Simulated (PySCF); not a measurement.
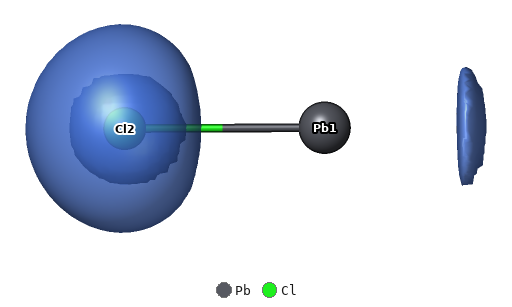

PbCl (charge +1). Isosurface of the electron localisation function at 0.75 (blue), seen from one side. Core shells and regions of very low density are left out.

Core potentials replace the inner electrons of Pb.

Computed with PBE0/def2-SVPD, non-relativistic Hamiltonian with scalar-relativistic core potentials where named, at a bond length of 2.403 Å in PySCF 2.14.0.

> Describe the localisation domains.

At this value the surface marks out one lobe on Pb, pointing away from the bonds (lone pairs) and one region wrapped around Cl (its valence shell).

Values along some short contacts:
Pb–Cl (2.40 Å): the ELF peaks at about 0.80 in the valence shell of Cl, 0.8 Å from its nucleus, and drops to about 0.20 between the two atoms.
